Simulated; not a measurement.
# BCl2H3O: the cost of one run

Program: an electronic-structure code. Level of theory: RKS B3LYP/def2-SVP. These are calculated values, not measurements.

**1. Starting point**

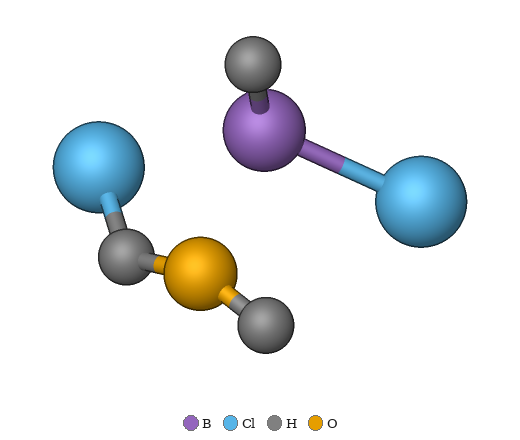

Start, viewed from a chosen angle; boron purple, chlorine blue, hydrogen grey, oxygen amber.

Structure file:

```xyz
7

B     0.0000    0.0000    0.0000
Cl    0.0000    0.0000    2.2100
H     1.0305    0.0000   -0.5950
Cl   -1.6108    0.0000   -0.9300
O    -0.2190   -1.6079    0.5392
H    -0.6224   -2.1606   -0.2037
H    -0.1624   -1.1927    1.6085
```

**2. A restrained relaxation towards end A**

Springs on the bonds that form and break draw the guess towards this end; the thresholds are loose.

File input.yaml:

```yaml
crystal:
  periodic: [false, false, false]
  atoms:
    - { symbol: B, position_ang: [0.0, 0.0, 0.0] }
    - { symbol: Cl, position_ang: [0.0, 0.0, 2.21] }
    - { symbol: H, position_ang: [1.0305, 0.0, -0.595] }
    - { symbol: Cl, position_ang: [-1.6108, 0.0, -0.93] }
    - { symbol: O, position_ang: [-0.219, -1.6079, 0.5392] }
    - { symbol: H, position_ang: [-0.6224, -2.1606, -0.2037] }
    - { symbol: H, position_ang: [-0.1624, -1.1927, 1.6085] }
basis:
  gaussian: { orbitals: def2-SVP }
hamiltonian:
  xc: b3lyp
relax:
  f_tol: 0.15
  max_steps: 25
  restrain:
    - { distance: [0, 4], at: 2.61, k: 30.0 }
    - { distance: [6, 1], at: 2.57, k: 30.0 }
    - { distance: [0, 1], at: 1.86, k: 30.0 }
    - { distance: [6, 4], at: 1.01, k: 30.0 }
```

The run is started by

```
> dft run input.yaml --threads 1 --pin off --max-ram 2048MiB --backend cpu --events-out ev --progress --plain --runs-dir out
```

Q: Estimate wall time and peak memory on 1 thread of Arm Neoverse V1, shared host.

About 46 s, with a peak of 0.15 GiB.
